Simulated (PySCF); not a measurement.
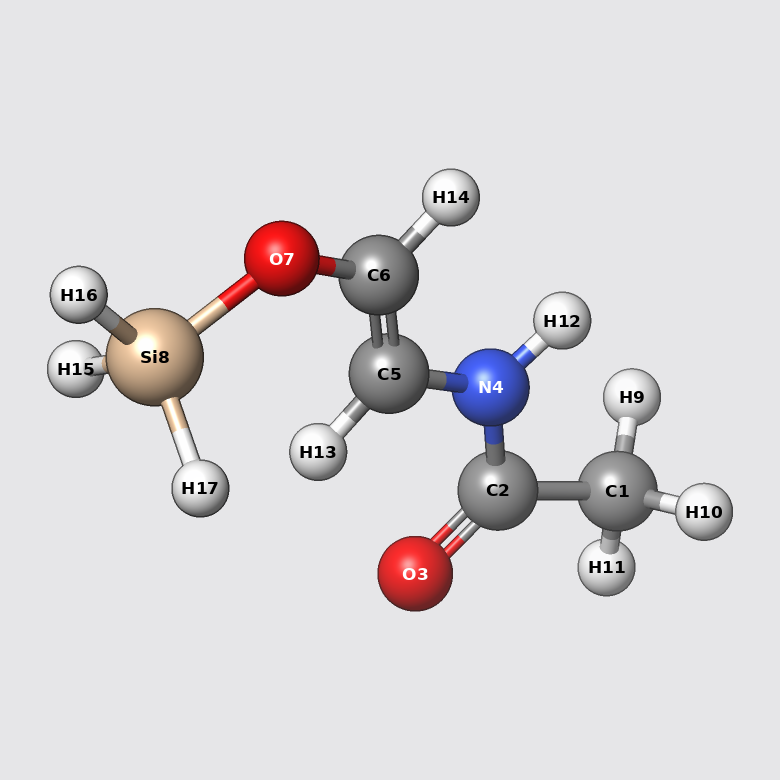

The geometry was computed by an optimisation with PBE0-D3(BJ)/def2-SVP. No frequency run is at hand to confirm it as a minimum. Method: GIAO PBE0/pcSseg-1 NMR shielding, non-relativistic, gas phase (PySCF 2.14.0), and the same with a continuum solvent (IEF-PCM, Bondi radii x 1.2, gas-phase geometry).

How do dipole (D), HOMO–LUMO gap (eV), σ(O3) (ppm), σ(H12) (ppm), σ(C2) (ppm) change in cyclohexane (ε = 2.0), dichloromethane (ε = 8.9)?

```csv
medium,dipole (D),HOMO–LUMO gap (eV),σ(O3) (ppm),σ(H12) (ppm),σ(C2) (ppm)
gas phase,3.04,6.09,−108.7,25.98,20.1
cyclohexane,3.45,6.08,−90.1,25.59,18.1
dichloromethane,4.01,6.07,−68.3,25.07,15.9
```

Run times: 3 timed runs behind this (PBE0/pcSseg-1 NMR shielding; inputs of 17 atoms) needed 25 to 34 s of wall time each, on one thread of Arm Neoverse V1. The hosts were shared, so the times are rough.
